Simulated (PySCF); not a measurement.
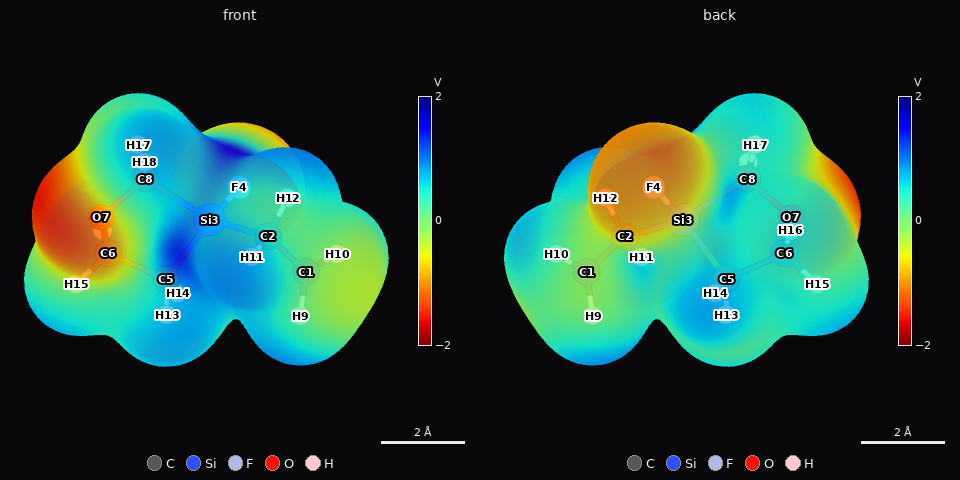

*C5H10FOSi (doublet). The molecular electrostatic potential painted on the density surface at 0.002 e/bohr³, seen from the front and from behind; the colour scale runs from red (negative) to blue (positive).*

Geometry: GFN2-xTB.

The calculation used UKS B3LYP, pcH-1 on C F H O Si, non-relativistic, mean-field spin-orbit, GIAO in PySCF 2.14.0, density-fitted response routines.

```xyz
18

C     2.8144    0.1590   -0.0176
C     1.8292   -0.1425    1.0175
Si    0.1505    0.4699    0.3097
F     0.3307    2.0726    0.0754
C    -0.5020   -0.3534   -1.2724
C    -2.0054   -0.4507   -0.9732
O    -2.2239   -0.7220    0.3932
C    -1.5163    0.1935    1.2159
H     3.0075   -0.5393   -0.8070
H     3.2421    1.1385   -0.0838
H     1.7822   -1.2064    1.2397
H     2.0306    0.4059    1.9358
H    -0.0911   -1.3497   -1.4241
H    -0.3312    0.2186   -2.1806
H    -2.4894   -1.2616   -1.5194
H    -2.4907    0.4991   -1.2439
H    -2.0779    1.1341    1.2987
H    -1.4683   -0.2593    2.2045
```

> Where is the surface potential most negative and most positive?

The most negative region (about −1.6 V, or −37 kcal/mol for a unit charge) lies over O7, the most positive (about +1.4 V, or +32 kcal/mol for a unit charge) over Si3. O7 is a likely acceptor of a hydrogen bond.

The PySCF run behind this (18 atoms in its input) needed 96 s (wall time) on one thread of Arm Neoverse V2, with a peak memory of 0.97 GiB. The host was shared with other jobs, which can slow a run.
